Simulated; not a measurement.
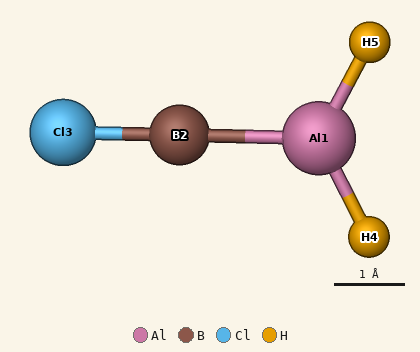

The structure as given in the input (ball-and-stick view, seen at a tilt; atoms are numbered from 1 in the order of the input). Sticks mark near contacts. Bond lengths as drawn: Al–B 2.02 Å, Al–H 1.60 Å and B–Cl 1.69 Å.

# Run report: AlBH2Cl, nudged elastic band

- system: AlBH2Cl, multiplicity 2
- method: UKS LDA/def2-SVP

One setting was made poor on purpose. It belongs to a series of runs on one base structure; here: band between the two ends. Figures and captions count atoms from 1; the log counts them from 0 in places.

Input:
```yaml
crystal:
  periodic: [false, false, false]
  atoms:
    - { symbol: Al, position_ang: [-0.610173, 0.415309, -0.425063] }
    - { symbol: B, position_ang: [0.83601, -0.565108, 0.583869] }
    - { symbol: Cl, position_ang: [2.043051, -1.387549, 1.425301] }
    - { symbol: H, position_ang: [-1.438924, -0.42348, -1.507083] }
    - { symbol: H, position_ang: [-0.829964, 1.960829, -0.077025] }
magnetization:
  spin_polarized: true
  initial_magnetization: 1
basis:
  gaussian: { orbitals: def2-SVP }
hamiltonian:
  xc: lda
neb:
  order_check: false
  images: 7
  f_tol: 0.05
  max_iterations: 60
  spring: 0.1
  final_atoms:
    - { symbol: Al, position_ang: [-1.07371097, -0.36825205, -0.57283453] }
    - { symbol: B, position_ang: [0.50330699, 0.34577652, 0.51432403] }
    - { symbol: Cl, position_ang: [1.65597809, -0.76064841, 1.24386719] }
    - { symbol: H, position_ang: [-1.64197547, -0.73649369, -2.03242803] }
    - { symbol: H, position_ang: [0.55640135, 1.51961863, 0.84707034] }
  initial_path:
    images:
      - { positions_ang: [[-0.610173, 0.415309, -0.425063], [0.83601, -0.565108, 0.583869], [2.043051, -1.387549, 1.425301], [-1.438924, -0.42348, -1.507083], [-0.829964, 1.960829, -0.077025]] }
      - { positions_ang: [[-0.66811658, 0.41886783, -0.47820054], [0.79519076, -0.45635558, 0.58441461], [1.99205539, -1.2854675, 1.41399124], [-1.48636185, -0.42557581, -1.55253673], [-0.63276773, 1.74853207, 0.03233042]] }
      - { positions_ang: [[-0.72606016, 0.42242667, -0.53133809], [0.75437152, -0.34760317, 0.58496023], [1.94105979, -1.18338601, 1.40268148], [-1.53379969, -0.42767163, -1.59799046], [-0.43557146, 1.53623513, 0.14168583]] }
      - { positions_ang: [[-0.78400374, 0.4259855, -0.58447563], [0.71355228, -0.23885075, 0.58550584], [1.89006418, -1.08130451, 1.39137173], [-1.58123754, -0.42976744, -1.64344419], [-0.23837518, 1.3239382, 0.25104125]] }
      - { positions_ang: [[-0.84194732, 0.42954434, -0.63761317], [0.67273304, -0.13009834, 0.58605146], [1.83906858, -0.97922301, 1.38006197], [-1.62867538, -0.43186325, -1.68889792], [-0.04117891, 1.11164126, 0.36039667]] }
      - { positions_ang: [[-0.89988824, 0.23009524, -0.62141851], [0.63037653, -0.01112962, 0.5681196], [1.79329596, -0.92457936, 1.34601327], [-1.6320004, -0.50802086, -1.77478045], [0.10821615, 1.2136356, 0.48206509]] }
      - { positions_ang: [[-0.95782915, 0.03064614, -0.60522385], [0.58802002, 0.10783909, 0.55018774], [1.74752334, -0.86993571, 1.31196458], [-1.63532542, -0.58417847, -1.86066297], [0.25761122, 1.31562995, 0.60373351]] }
      - { positions_ang: [[-1.01577006, -0.16880295, -0.58902919], [0.54566351, 0.22680781, 0.53225589], [1.70175072, -0.81529206, 1.27791589], [-1.63865045, -0.66033608, -1.9465455], [0.40700628, 1.41762429, 0.72540192]] }
      - { positions_ang: [[-1.07371097, -0.36825205, -0.57283453], [0.50330699, 0.34577652, 0.51432403], [1.65597809, -0.76064841, 1.24386719], [-1.64197547, -0.73649369, -2.03242803], [0.55640135, 1.51961863, 0.84707034]] }
```

Machine: 1 thread of Arm Neoverse V1, 24 GiB of memory available, shared host.

Run as:
```bash
dft run input.yaml --threads 1 --pin off --max-ram 2048MiB --backend cpu --events-out ev --progress --plain --runs-dir out
```

The program's output:
```
Engine: dft, aarch64-unknown-linux-gnu
Functional definition: SPW92
  exchange = slater_x
  correlation = pw_c
658 factors; their error is unknown
mean field evaluation 1: about -19740.1703 eV, gradient 1.8e1 eV
mean field evaluation 2: about -19737.6675 eV, gradient 2.7e1 eV
mean field evaluation 4: about -19742.6234 eV, gradient 2.3e0 eV
mean field evaluation 8: about -19742.6846 eV, gradient 1.6e-2 eV
mean field evaluation 16: about -19741.6755 eV, gradient 3.6e0 eV
mean field -19742.65163535 eV, -725.5290655493 hartree, gradient 8.8e-5 eV, S^2 0.752100; 2 other end points of the search recorded, 0 dependent functions left out
the calculation of the forces begins
reference -19742.65166811 eV, -725.5290667530 hartree; 19, 18 occupied and 41, 42 virtual orbitals, 658 factors
658 factors; their error is unknown
mean field evaluation 32: about -19743.1733 eV, gradient 6.8e-1 eV
mean field -19743.14504373 eV, -725.5471979728 hartree, gradient 7.5e-6 eV, S^2 0.752369; 1 other end points of the search recorded, 0 dependent functions left out
[... from here on the field's lines of each further geometry are left out, up to the last ...]
NEB iter   1: max|band force component| = 4.754e0 eV/Å  barrier→ = 2.1149 eV  barrier← = 2.6083 eV  Δτ_max = 0.1722 Å  (640 SCF iters)
NEB iter   2: max|band force component| = 2.105e0 eV/Å  barrier→ = 1.1427 eV  barrier← = 1.6361 eV  Δτ_max = 0.2000 Å  (227 SCF iters)
NEB iter   3: max|band force component| = 1.965e0 eV/Å  barrier→ = 0.6224 eV  barrier← = 1.1158 eV  Δτ_max = 0.1941 Å  (226 SCF iters)
NEB iter   4: max|band force component| = 1.694e0 eV/Å  barrier→ = 0.4067 eV  barrier← = 0.9001 eV  Δτ_max = 0.1955 Å  (209 SCF iters)
NEB iter   5: max|band force component| = 5.372e-1 eV/Å  barrier→ = 0.3488 eV  barrier← = 0.8423 eV  Δτ_max = 0.1887 Å  (201 SCF iters)
NEB iter   6: max|band force component| = 8.074e-1 eV/Å  barrier→ = 0.3568 eV  barrier← = 0.8502 eV  Δτ_max = 0.0880 Å  (196 SCF iters)
NEB iter   7: max|band force component| = 3.465e-1 eV/Å  barrier→ = 0.3580 eV  barrier← = 0.8514 eV  CI = image 4  Δτ_max = 0.0944 Å  (196 SCF iters)
NEB iter   8: max|band force component| = 2.362e-1 eV/Å  barrier→ = 0.3571 eV  barrier← = 0.8505 eV  CI = image 4  Δτ_max = 0.0323 Å  (183 SCF iters)
NEB iter   9: max|band force component| = 7.714e-2 eV/Å  barrier→ = 0.3551 eV  barrier← = 0.8485 eV  CI = image 4  Δτ_max = 0.0105 Å  (169 SCF iters)
NEB iter  10: max|band force component| = 2.145e-2 eV/Å  barrier→ = 0.3550 eV  barrier← = 0.8484 eV  CI = image 4  Δτ_max = 0.0183 Å  (391 SCF iters)
the calculation of the forces begins
reference -19742.29696587 eV, -725.5160316864 hartree; 19, 18 occupied and 41, 42 virtual orbitals, 658 factors
658 factors; their error is unknown
mean field evaluation 832: about -19739.0887 eV, gradient 2.1e1 eV
mean field -19742.29693495 eV, -725.5160305499 hartree, gradient 7.2e-5 eV, S^2 0.751790; 1 other end points of the search recorded, 0 dependent functions left out
the calculation of the forces begins
reference -19742.29696587 eV, -725.5160316864 hartree; 19, 18 occupied and 41, 42 virtual orbitals, 658 factors
NEB iter  11: max|band force component| = 4.093e-2 eV/Å  barrier→ = 0.3547 eV  barrier← = 0.8481 eV  CI = image 4  Δτ_max = 0.0000 Å  (55 SCF iters)
```

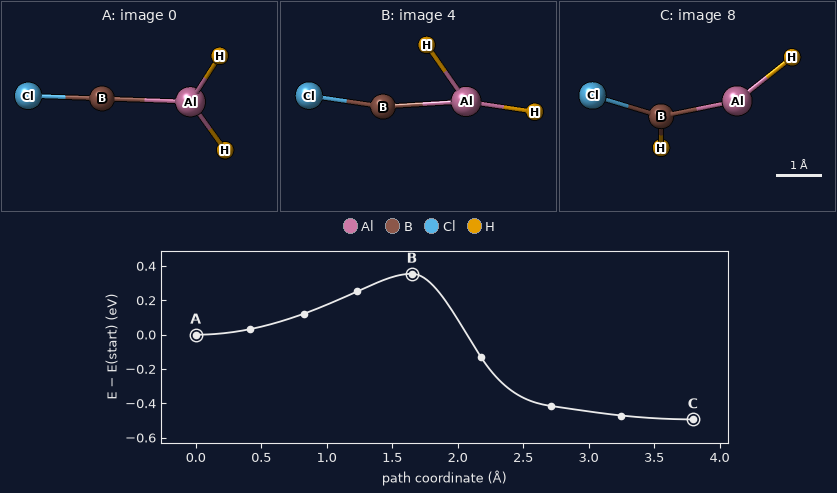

Images of the last band (counted from 0; ball-and-stick, seen at a tilt) above the energy along the path; the line is a cubic interpolation that uses the forces. The highest image is number 4, 0.355 eV above the start and 0.848 eV above the end (the climbing image); the end lies 0.493 eV below the start. The path is 3.80 Å long. The band converged in 11 iterations.

```
Total energy: -19742.29696587 eV, -725.5160316864 hartree
Atom 0 at    -0.666962     0.032640    -0.717683 Å, force    -0.011775    -0.003512    -0.001317 eV/Å
Atom 1 at     0.725708    -0.581966     0.461771 Å, force    -0.010637     0.007576    -0.010004 eV/Å
Atom 2 at     1.986425    -0.647107     1.596342 Å, force     0.019473    -0.006251     0.015239 eV/Å
Atom 3 at    -1.876323     0.022557    -1.731734 Å, force     0.002786     0.000941    -0.003108 eV/Å
Atom 4 at    -0.168848     1.173877     0.391302 Å, force     0.000153     0.001246    -0.000810 eV/Å
Dipole moment:     0.017904    -0.021175    -0.026737 e Å
this run last wrote the band of iteration 11 to [file]; this run last wrote the band within `neb.f_tol` of iteration 10 to [file]
```

The last band as extended XYZ (Å, eV, eV/Å):
```
5
Properties=species:S:1:pos:R:3:forces:R:3 image=0 energy=-19742.65163
Al   -0.6102    0.4153   -0.4251   -0.0098  -0.0037  -0.0112
B     0.8360   -0.5651    0.5839    0.0026  -0.0018   0.0022
Cl    2.0431   -1.3875    1.4253    0.0021  -0.0004   0.0016
H    -1.4389   -0.4235   -1.5071    0.0037   0.0037   0.0050
H    -0.8300    1.9608   -0.0770    0.0014   0.0022   0.0023
5
Properties=species:S:1:pos:R:3:forces:R:3 image=1 energy=-19742.61967
Al   -0.6351    0.3158   -0.4861    0.0069   0.0358   0.0232
B     0.8120   -0.6392    0.5359    0.0095   0.0198   0.0141
Cl    2.0666   -1.1894    1.5179    0.0068  -0.0791  -0.0215
H    -1.5826   -0.3174   -1.6042    0.0437  -0.0407   0.0252
H    -0.6609    1.8302    0.0365   -0.0669   0.0641  -0.0411
5
Properties=species:S:1:pos:R:3:forces:R:3 image=2 energy=-19742.52963
Al   -0.6537    0.2203   -0.5481    0.0055   0.0621   0.0523
B     0.7862   -0.6917    0.4957    0.0218  -0.0013   0.0107
Cl    2.0506   -0.9803    1.5739    0.0271  -0.1321  -0.0207
H    -1.6984   -0.2065   -1.6721    0.0674  -0.0745   0.0270
H    -0.4846    1.6582    0.1506   -0.1219   0.1458  -0.0693
5
Properties=species:S:1:pos:R:3:forces:R:3 image=3 energy=-19742.39983
Al   -0.6629    0.1300   -0.6240   -0.0053   0.0789   0.0886
B     0.7590   -0.6884    0.4731    0.0434  -0.0828  -0.0122
Cl    2.0162   -0.7865    1.5981    0.0338  -0.1187  -0.0107
H    -1.7959   -0.0941   -1.7134    0.0714  -0.0833   0.0093
H    -0.3165    1.4390    0.2663   -0.1433   0.2059  -0.0751
5
Properties=species:S:1:pos:R:3:forces:R:3 image=4 energy=-19742.29693
Al   -0.6670    0.0326   -0.7177   -0.0118  -0.0035  -0.0013
B     0.7257   -0.5820    0.4618   -0.0106   0.0076  -0.0100
Cl    1.9864   -0.6471    1.5963    0.0195  -0.0063   0.0152
H    -1.8763    0.0226   -1.7317    0.0028   0.0009  -0.0031
H    -0.1688    1.1739    0.3913    0.0002   0.0012  -0.0008
5
Properties=species:S:1:pos:R:3:forces:R:3 image=5 energy=-19742.78149
Al   -0.6405   -0.2050   -0.8747    0.0413  -0.6426  -0.4313
B     0.6253   -0.2666    0.5270   -0.2640   0.8850   0.1247
Cl    1.9467   -0.5523    1.5944   -0.1336   0.1101  -0.0703
H    -1.9400    0.0421   -1.7263   -0.1923   0.2618   0.0071
H     0.0085    0.9819    0.4796    0.5486  -0.6143   0.3698
5
Properties=species:S:1:pos:R:3:forces:R:3 image=6 energy=-19743.06709
Al   -0.8422   -0.4884   -0.7353   -0.0133  -0.0355   0.0277
B     0.6009   -0.0051    0.5214   -0.0079   0.0363  -0.0195
Cl    1.8360   -0.5963    1.5825   -0.0258  -0.0269  -0.0355
H    -1.9103   -0.1108   -1.8666    0.0086  -0.0254  -0.0267
H     0.3157    1.2006    0.4980    0.0384   0.0515   0.0540
5
Properties=species:S:1:pos:R:3:forces:R:3 image=7 energy=-19743.12234
Al   -0.9947   -0.4616   -0.6136   -0.0257   0.0091   0.0167
B     0.5641    0.1672    0.5105   -0.0060   0.0197  -0.0018
Cl    1.7697   -0.6698    1.4513   -0.0085  -0.0201  -0.0283
H    -1.7837   -0.4156   -2.0127    0.0174  -0.0350  -0.0189
H     0.4446    1.3799    0.6645    0.0228   0.0263   0.0323
5
Properties=species:S:1:pos:R:3:forces:R:3 image=8 energy=-19743.14504
Al   -1.0737   -0.3683   -0.5728   -0.0091  -0.0052  -0.0023
B     0.5033    0.3458    0.5143   -0.0044  -0.0064   0.0132
Cl    1.6560   -0.7606    1.2439    0.0042   0.0009  -0.0034
H    -1.6420   -0.7365   -2.0324    0.0020   0.0007  -0.0049
H     0.5564    1.5196    0.8471    0.0072   0.0099  -0.0026
```

Summary:

| quantity | value |
| --- | --- |
| outcome | converged |
| highest image above the start | 0.355 eV |
| highest image above the end | 0.848 eV |
| wall time | 87 s |
| peak memory | 0.12 GiB |

Notes:

A deliberately poor setting: spring. Whether the highest image is a saddle point, and of what order, was not checked.
